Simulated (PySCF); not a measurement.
## Electronic structure of C4H11BOSi (SMILES O[SiH2][C@H]1BCCC1) in real space

```xyz
18

O     2.8500    0.4513   -0.6408
Si    1.7549    0.7247    0.5331
C     0.4046   -0.6393    0.5326
B    -0.7980   -0.1055    1.3583
C    -1.9279    0.2807    0.3281
C    -1.2525    0.1782   -1.0488
C    -0.1567   -0.8740   -0.8814
H     3.2764   -0.3940   -0.7542
H     1.2856    2.0488    0.1499
H     2.4035    0.7181    1.8489
H     0.8921   -1.5388    0.9194
H    -0.8601   -0.0126    2.5211
H    -2.4080    1.2491    0.4739
H    -2.7294   -0.4623    0.3952
H    -0.7931    1.1365   -1.2991
H    -1.9506   -0.0799   -1.8466
H     0.5972   -0.8004   -1.6680
H    -0.5968   -1.8745   -0.9332
```

Geometry: GFN2-xTB.

Computed with PySCF 2.14.0, wB97X-D/def2-SVPD, SCF density, gas phase.

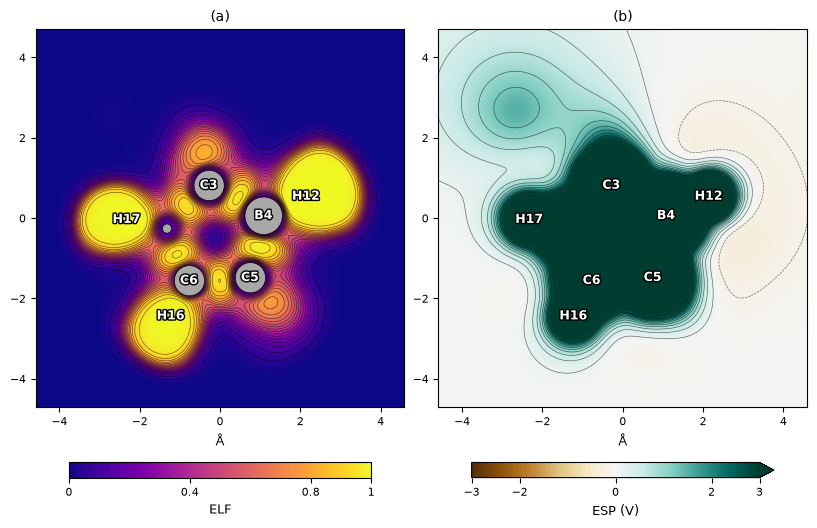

Figure 1. (a) ELF; (b) electrostatic potential on the plane of atoms C5, B4 and H12. Grey discs cover the atomic cores in the ELF map.

Q: What does the map show?

A: Atoms in the plane: C, B and H. C–C (1.54 Å): the ELF peaks at about 0.95 between the atoms, as expected for localised, covalent bonding. C–B (1.55 Å): the ELF peaks at about 0.95 between the atoms (localised, covalent bonding). C–H (1.09 Å): the ELF climbs to about 1 towards the hydrogen, as it does in any bond to H: an ordinary covalent bond to hydrogen. B–H (1.17 Å): the ELF climbs to about 1 towards the hydrogen (a covalent bond by its length). In this plane, outside the dense part of the molecule, the potential is most negative (−0.3 V) near H12.

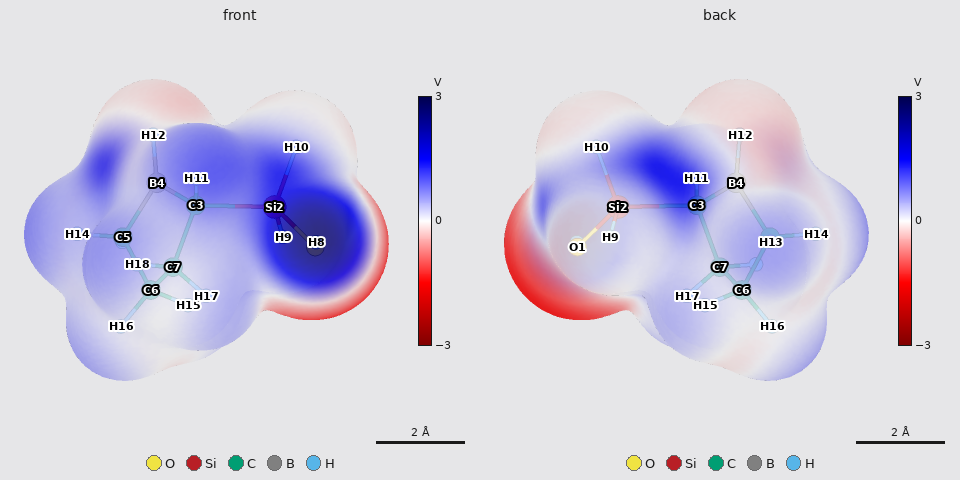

Figure 2. The electrostatic potential painted on the density surface at 0.002 e/bohr³, seen from the front and from behind; the colour scale runs from red (negative) to blue (positive).

Q: Where is the surface potential most negative and most positive?

A: The most negative region (about −1.4 V) lies over O1, the most positive (about +2.6 V) over H8. O1 is a likely acceptor of a hydrogen bond.

Q: What dipole moment does the calculation give?

A: Its dipole moment is 1.61 D.

Timing: the TDDFT wB97X-D/def2-SVPD run behind this (18 atoms in its input) took 1.9 min of wall time on one thread of Arm Neoverse N1, with a peak memory of 1 GiB. The host was shared, so the time is rough.
